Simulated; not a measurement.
Abstraction of F: GeH2(CH3)F + CHBr2 → GeH2(CH3) + CHBr2F

Species: GeH2(CH3)F, singlet; CHBr2 `Br[CH]Br`, doublet; GeH2(CH3), doublet; CHBr2F (dibromofluoromethane) `FC(Br)Br`, singlet. A radical takes F: the energy is the difference in strength between the Ge–F bond broken and the C–F bond made.

Shapes, held fixed at every level: PBE0-D4/def2-TZVP. Programs: an electronic-structure code. The zero-point and thermal change to 298 K, harmonic and unscaled (PBE0-D4/def2-TZVP), is +3.2 kJ/mol.

```json
{"level": "MP2/def2-SVP", "kind": "perturbation theory", "ΔH(298 K) (kJ/mol)": "+88.6", "less CCSD(T)/def2-TZVPP": "-12.6"}
{"level": "HF/def2-TZVPP", "kind": "Hartree–Fock", "ΔH(298 K) (kJ/mol)": "+123.1", "less CCSD(T)/def2-TZVPP": "+21.9"}
{"level": "SPW92/def2-TZVPP", "kind": "LDA", "ΔH(298 K) (kJ/mol)": "+72.4", "less CCSD(T)/def2-TZVPP": "-28.8"}
{"level": "PBE0-D4/def2-TZVPP", "kind": "global hybrid", "ΔH(298 K) (kJ/mol)": "+91.2", "less CCSD(T)/def2-TZVPP": "-10.0"}
{"level": "B2PLYP/def2-TZVPP", "kind": "double hybrid", "ΔH(298 K) (kJ/mol)": "+102.6", "less CCSD(T)/def2-TZVPP": "+1.4"}
{"level": "CCSD/def2-SVP", "kind": "coupled cluster or CI", "ΔH(298 K) (kJ/mol)": "+95.5", "less CCSD(T)/def2-TZVPP": "-5.7"}
{"level": "CCSD/def2-TZVPP", "kind": "coupled cluster or CI", "ΔH(298 K) (kJ/mol)": "+105.0", "less CCSD(T)/def2-TZVPP": "+3.8"}
{"level": "CCSD(T)/def2-TZVPP", "kind": "coupled cluster or CI", "ΔH(298 K) (kJ/mol)": "+101.2", "less CCSD(T)/def2-TZVPP": "0.0"}
```

The highest level, CCSD(T)/def2-TZVPP, gives ΔH(298 K) = +101.2 kJ/mol; the levels span +72.4 to +123.1. The column of differences is taken from that level and isn't an error. No measured value is set beside it here. Open shells run unrestricted. Relativity is left out for Br, Ge. Outer-core shells of Br, Ge are correlated in most correlated rows, in sets that cover them unevenly.

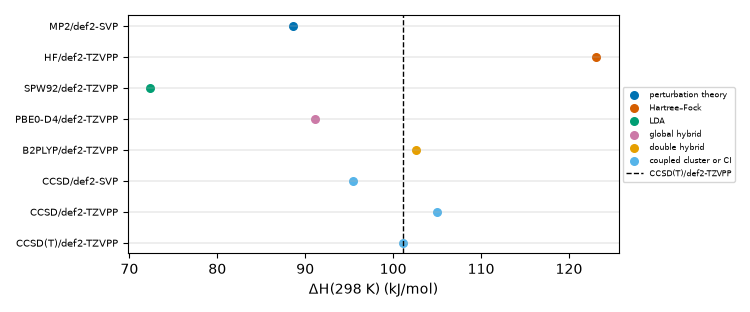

The values of the table, level by level.

Run times: 24 timed runs behind this (inputs of 4 to 8 atoms) needed 0.8 to 70 s of wall time each (median 4 s), on 2 to 4 threads of Arm Neoverse V1 (where recorded). Of these: PBE0-D4/def2-TZVPP single point (4 runs), 1.9 to 5.5 s each; CCSD(T)/def2-SVP single point (4 runs), 2.8 to 8 s each; PBE0-D4/def2-TZVP vibrational analysis (4 runs), 59 to 66 s each; CCSD(T)/def2-TZVPP single point (4 runs), 52 to 70 s each. The times give a sense of scale, and aren't a controlled comparison. Some hosts were shared with other jobs. The program was a development build.
